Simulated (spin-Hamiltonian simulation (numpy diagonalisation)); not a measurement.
# Angular dependence of the EPR lines of Rh²⁺

Each point is a computed resonance of Rh²⁺ at 94 GHz for one direction of the field in the zx plane; larger points absorb more strongly. Spin S = 1/2; g = 2.4563, 2.5181 and 2.0235 along x, y and z; A⊥(¹⁰³Rh) = −23.4 MHz and A∥(¹⁰³Rh) = −35.0 MHz.

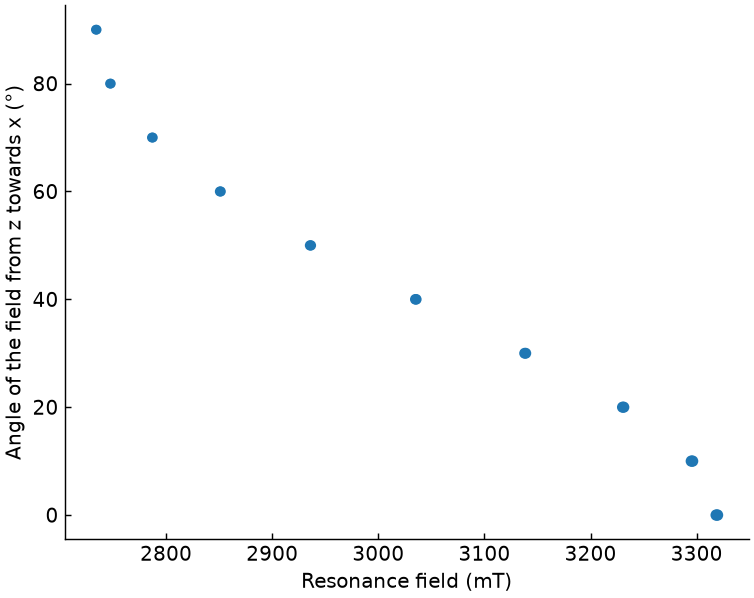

The ¹⁰³Rh nucleus, with spin 1/2, splits the resonance into two. With the field along z the lines run from 3318.4 to 3319.6 mT, so |A| = g μ_B ΔB/h = 35.1 MHz for a mean step of 1.24 mT. With the field along x the lines run from 2733.9 to 2734.5 mT, so |A| = g μ_B ΔB/h = 23.4 MHz for a mean step of 0.68 mT.
